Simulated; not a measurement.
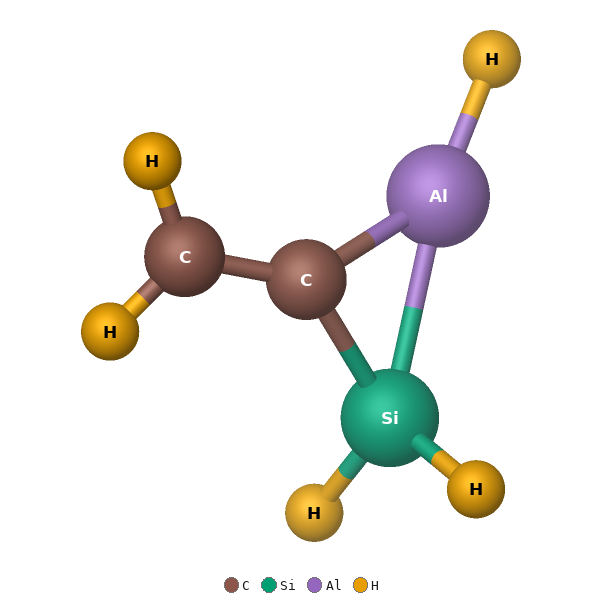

The geometry was computed by an optimisation with PBE0-D4/def2-TZVP. No frequency run is at hand to confirm it as a minimum. Level of theory: RKS PBE0-D4/def2-TZVPP.

Predict the main results.

The species is C2H5AlSi.
- HOMO energy (Kohn–Sham orbital): −6.31 eV
- LUMO energy (Kohn–Sham orbital): −2.15 eV
- HOMO–LUMO gap: 4.16 eV
- dispersion correction: −16.3 kJ/mol

Time and hardware: the PBE0-D4/def2-TZVPP run behind this (9 atoms in its input) took 4.2 s of wall time on 2 threads of Arm Neoverse V1. The host was shared with other jobs. The program was a development build.
